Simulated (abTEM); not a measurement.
# Atom columns of WC along [210]: a STEM simulation

WC, hexagonal, space group P6̄m2 (No. 187); a = 2.922 Å and c = 2.846 Å. Multislice simulation (abTEM) with 200 keV electrons focused to a probe of 21 mrad half-angle, through 40 Å of crystal along [210], averaged over 2 snapshots of vibrating atoms. The potential is that of free atoms plus the change by bonding from a density by PBE in GPAW (a 550 eV cutoff and 9 × 9 × 8 k-points). The annular bright-field detector collects from 10 to 21 mrad. Columns that are equal by symmetry are averaged. Symbols in the lower left quarter mark the atom columns.

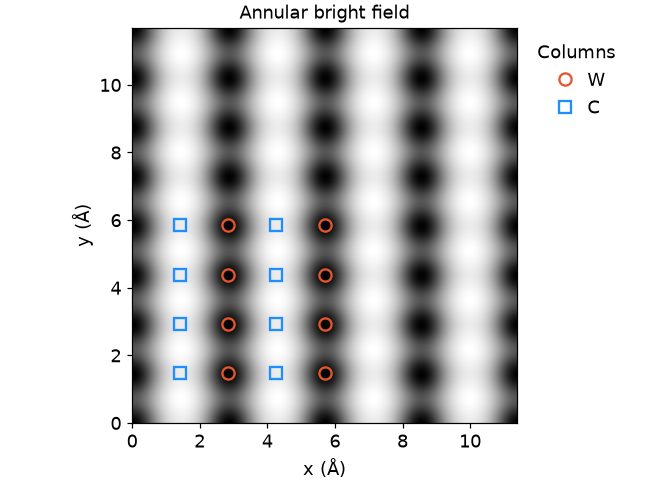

In the annular bright field atoms are dark: the W column lies about 25 % under the open gap. C hardly shows in this way.

Cost of the run (abTEM, STEM image, WC): 9.4 s of wall time on 1 thread of Arm Neoverse V2, shared host.
